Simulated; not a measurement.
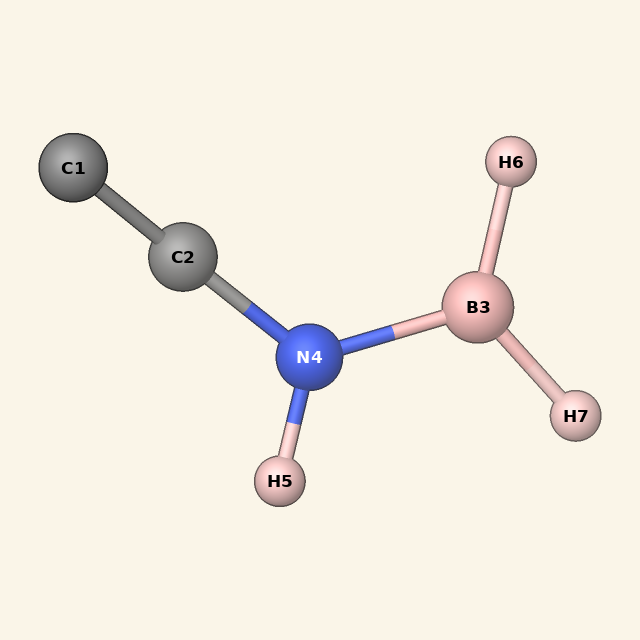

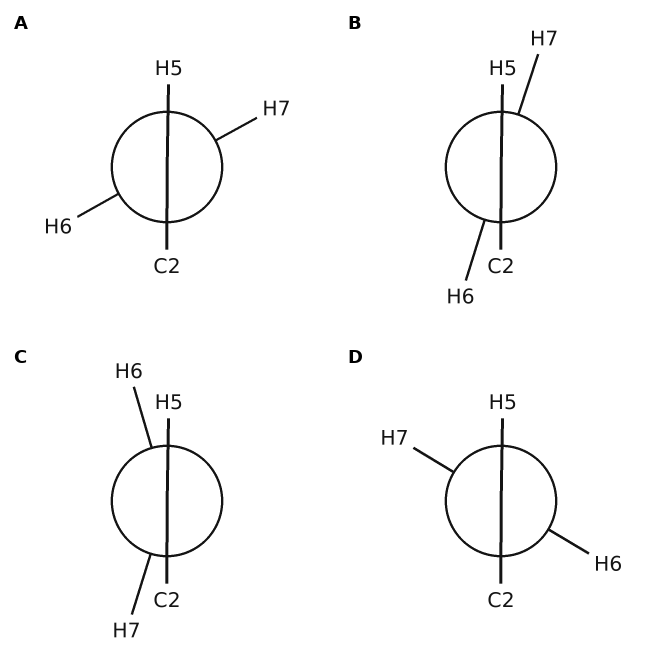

Distant atoms are faded towards the background colour. Bonds that would overlap in a projection are set slightly apart. State: neutral, doublet. The computed structure is the end point of a PBE-D4/def2-SVP optimisation. No frequency run is at hand to confirm it as a minimum.

> Which Newman projection shows the view along N4–B3, with N4 in front?

B. The torsion angle C2–N4–B3–H6 is 1°, synperiplanar (eclipsed).

Timing: the calculation behind this (7 atoms in its input) needed 28 s of wall time on 2 threads of Arm Neoverse V1. The host was shared with other jobs. The program was a development build.
